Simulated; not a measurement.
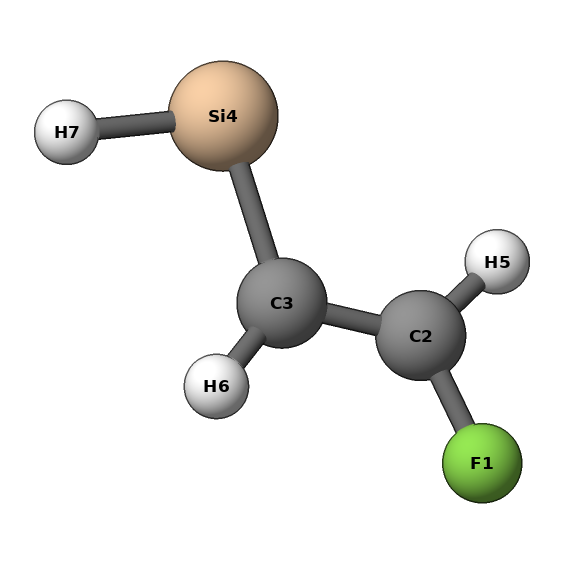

The questions are on Mulliken charges. The computed structure is the end point of a PBE0-D4/def2-TZVP optimisation. No frequency run is at hand to confirm it as a minimum. Level of theory: RKS PBE0-D4/def2-TZVP.

List the Mulliken charges.

| atom | value (e) |
| --- | --- |
| F1 | −0.15 |
| C2 | 0.14 |
| C3 | −0.28 |
| Si4 | 0.06 |
| H5 | 0.13 |
| H6 | 0.14 |
| H7 | −0.04 |

Mulliken values depend strongly on the basis set and can even reverse the polarity of a bond.

Time and hardware: a run of the PBE0-D4/def2-TZVP calculation behind this (7 atoms in its input) took 18 s (wall time) on 2 threads of Arm Neoverse V2. The host was shared, and the program was a development build.
